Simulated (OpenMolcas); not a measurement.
CH2: single-point calculation (part 2 of 2)

Continued. System: CH2, multiplicity 3, SMILES [CH2]. Method: HF/6-31G, ROHF (OpenMolcas 26.06). The geometry comes from this level: GFN2-xTB.

Geometry of the input (Å):
```
C  0.1612  -0.2062  0.0679
H  0.5484  0.7317  0.3808
H  -0.7096  -0.5255  -0.4488
```

### The program's output, continued
```
                            C1                      H2                      H3
                     alpha        beta       alpha        beta       alpha        beta
      1s           1.8517      1.5177      0.3477      0.4995      0.3477      0.4995
      2px          0.7818      0.1965      0.0000      0.0000      0.0000      0.0000
      2pz          0.9161      0.0821      0.0000      0.0000      0.0000      0.0000
      2py          0.7550      0.2046      0.0000      0.0000      0.0000      0.0000
      Total        4.3045      2.0010      0.3477      0.4995      0.3477      0.4995
      Total              6.3055                  0.8473                  0.8473

      Charge           -0.3055                  0.1527                  0.1527

      Total electronic charge=    8.000000

      Total            charge=   -0.000000
--

++    Molecular orbitals:
      -------------------

      Title: Natural orbitals

      Molecular orbitals for symmetry species 1: a

          Orbital            1         2         3         4         5         6         7         8         9        10
          Energy          -11.2297   -0.6036   -0.8548   -0.1378   -0.0983    0.4562    0.6018    1.0341    0.7114    0.9149
          Occ. No.          2.0000    1.9973    1.9942    1.0000    1.0000    0.0058    0.0027    0.0000    0.0000    0.0000

          Orbital           11        12        13
          Energy            1.0407    0.7961    0.8148
          Occ. No.          0.0000    0.0000    0.0000

--

++    Molecular properties:
      ---------------------

      Charge (e):
                      =   -0.0000
      Dipole Moment (debye):
      Origin of the operator (angstrom)=    0.1264   -0.1617    0.0533
                   X= -3.4971E-01               Y=  4.4722E-01               Z= -1.4741E-01           Total=  5.8655E-01
      Quadrupole Moment (debye*angstrom):
      Origin of the operator (angstrom)=    0.1264   -0.1617    0.0533
                  XX= -6.8978E+00              XY=  6.1943E-01              XZ=  6.0586E-01              YY= -6.7999E+00
                  YZ=  4.5587E-01              ZZ= -7.4889E+00
      In traceless form (debye*angstrom)
                  XX=  2.4656E-01              XY=  9.2914E-01              XZ=  9.0879E-01              YY=  3.9341E-01
                  YZ=  6.8381E-01              ZZ= -6.3998E-01
--

--- Stop Module: scf /rc=_RC_ALL_IS_WELL_ ---

--- Start Module: rasscf ---

                                              &RASSCF

                       available to each process: 1.9 GB of memory, 1 thread

      Header of the ONEINT file:
      --------------------------

      OrdInt status: non-squared

      Cartesian coordinates in angstrom:
      -----------------------------------------------------
      No.  Label        X            Y            Z
      -----------------------------------------------------
       1   C1         0.16121000  -0.20619000   0.06795000
       2   H2         0.54843000   0.73171000   0.38084000
       3   H3        -0.70964000  -0.52552000  -0.44879000
      -----------------------------------------------------
      Nuclear repulsion energy =    6.25012711

++    Wave function specifications:
      -----------------------------

      Number of closed shell electrons           6
      Number of electrons in active shells       2
      Max number of holes in RAS1 space          0
      Max nr of electrons in RAS3 space          0
      Number of inactive orbitals                3
      Number of active orbitals                  2
      Number of secondary orbitals               8
      Spin quantum number                      1.0
      State symmetry                             1
--

++    Orbital specifications:
      -----------------------

      Symmetry species                           1
                                                 a
      Frozen orbitals                            0
      Inactive orbitals                          3
      Active orbitals                            2
      RAS1 orbitals                              0
      RAS2 orbitals                              2
      RAS3 orbitals                              0
      Secondary orbitals                         8
      Deleted orbitals                           0
      Number of basis functions                 13
--

++    CI expansion specifications:
      ----------------------------

      Number of CSFs                             1
      Number of determinants                     1
      Number of root(s) required                 1
      Root chosen for geometry opt.              1
      CI root used                               1

      highest root included in the CI            1
      max. size of the explicit Hamiltonian      1
--

++    Optimization specifications:
      ----------------------------

      RASSCF algorithm: Conventional
      Maximum number of macro iterations       200
      Maximum number of SX iterations          100
      Threshold for RASSCF energy            1.000E-08
      Threshold for max MO rotation          1.000E-01
      Threshold for max BLB element          1.000E-04
      Level shift parameter                  5.000E-01
      Make Quasi-Newton update
--

      The MO-coefficients are taken from the file:
      step1.UnaOrb
      Title:UHF natural orbitals

      Total molecular charge    0.00

      ************************************************************************************************************************
      *                                            Wave function control section                                             *
      ************************************************************************************************************************

                                         RASSCF iterations: Energy and convergence statistics
                                         ----------------------------------------------------

          iter iter root      energy       change     param      element    value   shift minimum  type update hh:mm:ss
 Nr of preliminary CI iterations:   1
        1   1    8    1   -38.90646314    0.00E+00  -1.70E-02    4   6 1 -9.38E-03*  0.03   0.00    SX    NO    0:00:00
        2   1    8    1   -38.90668787   -2.25E-04*  1.86E-03    3   6 1 -2.09E-03*  0.03   0.00    SX    NO    0:00:00
        3   1    7    1   -38.90669669   -8.82E-06*  5.08E-04    4  10 1 -3.79E-04*  0.03   0.00    SX    NO    0:00:00
        4   1    7    1   -38.90669738   -6.96E-07*  1.26E-04    2   7 1 -1.68E-04*  0.03   0.00    SX    NO    0:00:00
        5   1    6    1   -38.90669745   -6.78E-08*  7.08E-05    4  10 1 -3.44E-05   0.03   1.36    QN   YES    0:00:00
        6   1    5    1   -38.90669746   -8.33E-09  -4.66E-06    2   7 1 -1.18E-05   0.03   0.95    QN   YES    0:00:00
      Convergence after  6 iterations
        7   1    5    1   -38.90669746   -1.33E-10  -4.66E-06    3   6 1  2.16E-06   0.03   0.95    QN   YES    0:00:00

      ************************************************************************************************************************
                                                      Wave function printout:
                       occupation of active orbitals, and spin coupling of open shells (u,d: Spin up or down)
      ************************************************************************************************************************

      Note: transformation to natural orbitals
      has been made, which may change the order of the CSFs.

      printout of CI-coefficients larger than  0.05 for root  1
      energy=     -38.906697
      conf/sym  11     Coeff  Weight
             1  uu   1.00000 1.00000

      Natural orbitals and occupation numbers for root  1
      sym 1:   1.000000   1.000000

      ************************************************************************************************************************
      *                                                    Final results                                                     *
      ************************************************************************************************************************

++    Final optimization conditions:
      ------------------------------

      Average CI energy                             -38.90669746
      RASSCF energy for state  1                    -38.90669746
      Super-CI energy                                -0.00000000
      RASSCF energy change                           -0.00000000
      Max change in MO coefficients               6.675E-06
      Max non-diagonal density matrix element    -4.662E-06
      Maximum BLB matrix element                  2.160E-06
      (orbital pair   3,   6 in symmetry   1)
      Norm of electronic gradient            3.326E-06
--

      Final state energy(ies):
      ------------------------

::    RASSCF root number  1 Total energy:    -38.90669746
      Von Neumann Entropy (Root   1) =  1.00000

      Mulliken population analysis for root number:  1
      -----------------------------------------------

++    Molecular charges:
      ------------------

      Mulliken charges per centre
      ---------------------------

                C1      H2      H3
      Total    6.3146  0.8427  0.8427

      N-E     -0.3146  0.1573  0.1573

      Total electronic charge=    8.000000

      Total            charge=   -0.000000
--

      Expectation values of various properties for root number:  1
      -----------------------------------------------------------

++    Molecular properties:
      ---------------------

      Charge (e):
                      =   -0.0000
      Dipole Moment (debye):
      Origin of the operator (angstrom)=    0.1264   -0.1617    0.0533
                   X= -3.4997E-01               Y=  4.4754E-01               Z= -1.4752E-01           Total=  5.8697E-01
      Quadrupole Moment (debye*angstrom):
      Origin of the operator (angstrom)=    0.1264   -0.1617    0.0533
                  XX= -6.8990E+00              XY=  6.2601E-01              XZ=  6.2252E-01              YY= -6.7949E+00
                  YZ=  4.6318E-01              ZZ= -7.5088E+00
      In traceless form (debye*angstrom)
                  XX=  2.5287E-01              XY=  9.3901E-01              XZ=  9.3378E-01              YY=  4.0896E-01
                  YZ=  6.9477E-01              ZZ= -6.6182E-01
--

      Mulliken spin population analysis for root number:  1
      ---------------------------------------------------

++    Molecular charges:
      ------------------

      Mulliken spin population per centre
      ---------------------------

                C1      H2      H3
      Total    1.9747  0.0127  0.0127

      Total electronic spin=    2.000000
--

      Canonical orbitals are written to the RASORB file
      Natural orbitals for root   1 are written to the RASORB.1 file
      Spin density orbitals for root   1 are written to the SPDORB.1 file

--- Stop Module: rasscf /rc=_RC_ALL_IS_WELL_ ---

.##################.
.# Happy landing! #.
.##################.

    Timing: Wall=1.82 User=1.44 System=0.35
```

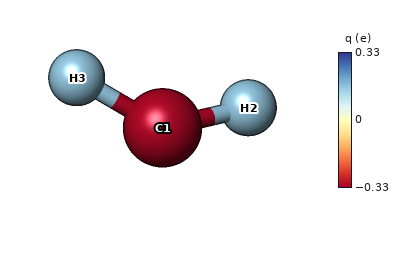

Mulliken charges, as the colour of each atom (ball-and-stick view, seen at a tilt; atoms are numbered from 1 in the order of the input). By element: C −0.31 and H +0.16 e.

### Summary

- outcome: converged
- total energy: −38.906697 hartree
- basis functions: 13
- dipole moment: 0.59 debye
- hardware: 1 thread of Arm Neoverse V2, 112 GiB of memory available, shared host
- wall time: 2 s
- peak memory: 0.37 GiB
